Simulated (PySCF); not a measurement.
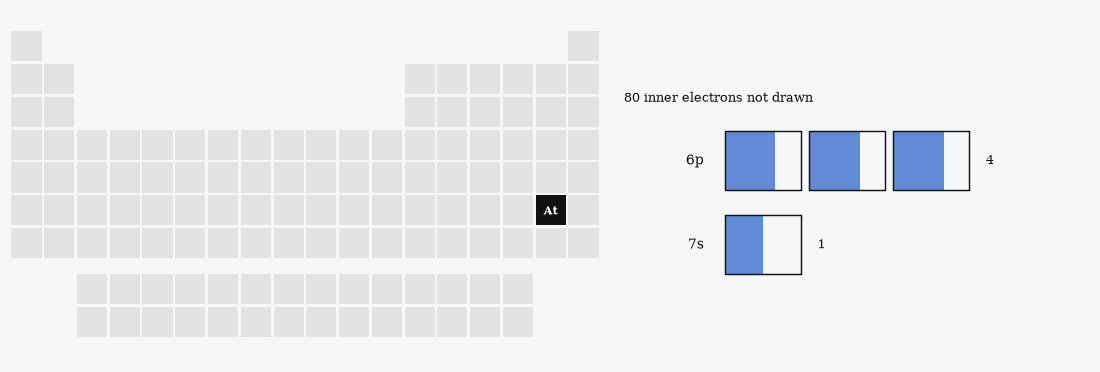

Fig. 1: Left, the place of astatine in the periodic table; right, the outer shells of the nominal configuration: a box for each of the 2l + 1 orbitals, shaded by the share of the shell that is filled, with the electron count at the right.

# Atomic calculation for At

System: At, configuration 1s2 2s2 2p6 3s2 3p6 3d10 4s2 4p6 4d10 4f14 5s2 5p6 5d10 6s2 6p4 7s1, multiplicity 4.
Method: unrestricted HF, aug-cc-pwCVTZ-DK3 plus 1 even-tempered diffuse shell per l, spin-free X2C-1e, Gaussian nucleus (PySCF).

## Input
```python
from pyscf import gto, scf, dft, mp, cc
import basis_set_exchange as bse
mol = gto.M(atom="At 0 0 0", charge=0, spin=3, symmetry="D2h",
            basis=gto.basis.parse(bse.get_basis("aug-cc-pwCVTZ-DK3", elements=["At"], fmt="nwchem", augment_diffuse=1)),
            nucmod="G")
mf = scf.UHF(mol).sfx2c1e()
mf.irrep_nelec = {'Ag': (13, 12), 'B1g': (3, 3), 'B2g': (3, 3), 'B3g': (3, 3), 'Au': (1, 1), 'B1u': (7, 6), 'B2u': (7, 7), 'B3u': (7, 6)}
mf.kernel()
```

The script is an equivalent of what the driver set up; the driver started from orbitals of its own, so the log can be shorter than this script's would be, and it computed the properties (radii, ⟨L²⟩, response) afterwards. It held the occupations shell by shell, which the script's counts by irreducible representation don't always enforce.

## Log (extracts)
```
damping factor = 0
level_shift factor = 0
DIIS = <class 'pyscf.scf.diis.CDIIS'>
diis_start_cycle = 1
diis_space = 10
diis_damp = 0
SCF conv_tol = 1e-09
SCF conv_tol_grad = None
number electrons alpha = 44  beta = 41
cycle= 1 E= -22864.4554826255  delta_E= -0.00569  |g|= 0.0264  |ddm|= 0.114
cycle= 2 E= -22864.4562141795  delta_E= -0.000732  |g|= 0.00992  |ddm|= 0.0414
cycle= 3 E= -22864.4564076096  delta_E= -0.000193  |g|= 0.00219  |ddm|= 0.0331
cycle= 4 E= -22864.4564308748  delta_E= -2.33e-05  |g|= 0.00108  |ddm|= 0.0138
cycle= 5 E= -22864.4564374485  delta_E= -6.57e-06  |g|= 0.000645  |ddm|= 0.00753
cycle= 6 E= -22864.4564407952  delta_E= -3.35e-06  |g|= 0.000214  |ddm|= 0.00808
cycle= 7 E= -22864.4564411942  delta_E= -3.99e-07  |g|= 3.4e-05  |ddm|= 0.00387
cycle= 8 E= -22864.4564411962  delta_E= -1.98e-09  |g|= 8.41e-06  |ddm|= 0.000278
cycle= 9 E= -22864.4564411963  delta_E= -7.64e-11  |g|= 1.48e-06  |ddm|= 4.05e-05
converged SCF energy = -22864.4564411963  <S^2> = 3.7594816  2S+1 = 4.004738
```

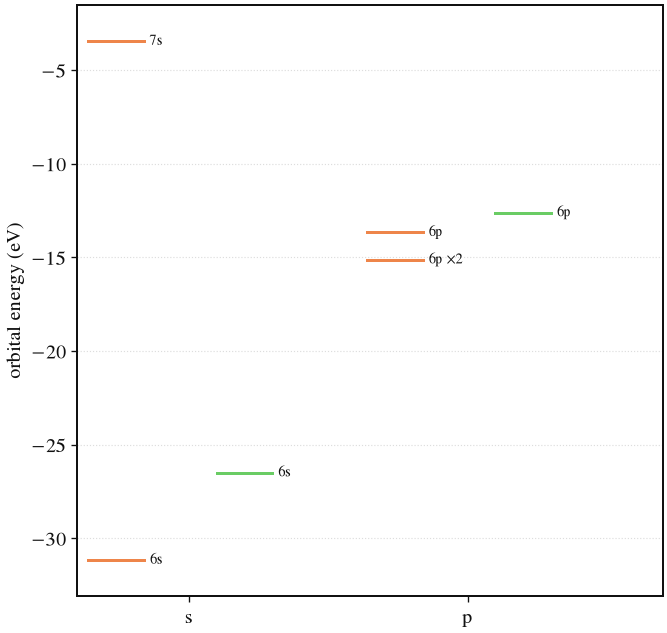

Fig. 2: Orbital energies of the mean field, from the top down to −31.2 eV, by angular momentum, α spin at the left of each column and β at the right; ×n counts the orbitals under one label. Empty levels that the record names by l alone aren't drawn. The highest filled orbital is 7s α at −3.46 eV, the lowest empty one p β at −3.55 eV.

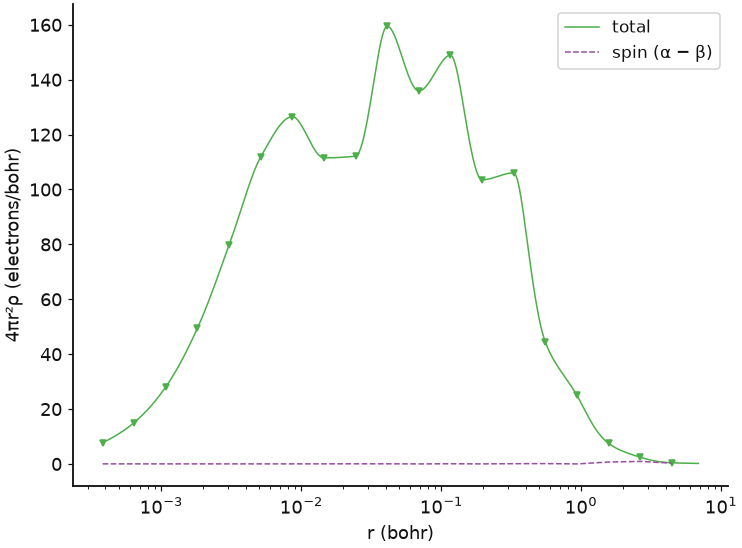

Fig. 3: Spherically averaged radial density 4πr²ρ of the mean field and its spin part; markers are the stored points, which are sparse, and the line is a monotone interpolation between them. The largest stored value is 159 electrons/bohr at r = 0.041 bohr. Root-mean-square radii of the shells: 5s 0.842, 5p 0.951, 5d 1.20, 6s 2.09, 6p 2.67, 7s 6.50 bohr.

## Summary

- outcome: converged
- total energy: −22864.4564 hartree
- ⟨S²⟩: 3.759
- ⟨L²⟩: 2.10
- SCF iterations: 9
- hardware: 1 CPU thread, shared host
- CPU time: 9.1 s (integrals apart)

## Notes

Radii and densities are those of the two-component orbitals, without the picture-change correction, so the innermost s shells come out slightly too small (about 1 % for 1s near Z = 40, more for heavier atoms). This is not the ground configuration of the species.
